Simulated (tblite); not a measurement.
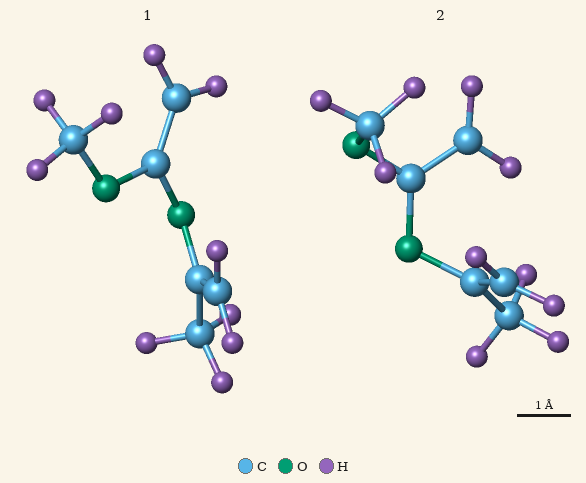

Two geometries of C₆H₁₀O₂, drawn at one scale. One is the start of a relaxation, the other its converged end. The picture is a ball-and-stick view, seen from a free direction.

All numbers below come from tblite, GFN2-xTB geometry optimisation, gas phase. 

Q: Which geometry has the lower energy?

A: Structure 1 is the relaxed one. The energy falls by 88.9 kJ/mol in 207 geometry steps. The largest move after the best rigid fit is that of an H atom, 1.67 Å. Largest moves by element: H 1.67 Å, O 1.45 Å, C 0.82 Å. Near-neighbour distances that change, for instance: C–C 1.450 → 1.497 Å, C–H 1.129 → 1.085 Å, C–O 1.395 → 1.359 Å, C–O 1.412 → 1.380 Å. Bond angles that change, for instance: C–C–O 122.9° → 110.4°, O–C–O 123.1° → 112.3°, C–C–O 117.1° → 127.4°. Groups turn about C–O by about 100°, C–O by about 80°, C–O by about 70°. The run took 2.1 s on 1 thread of Arm Neoverse N1, with other jobs on the host.
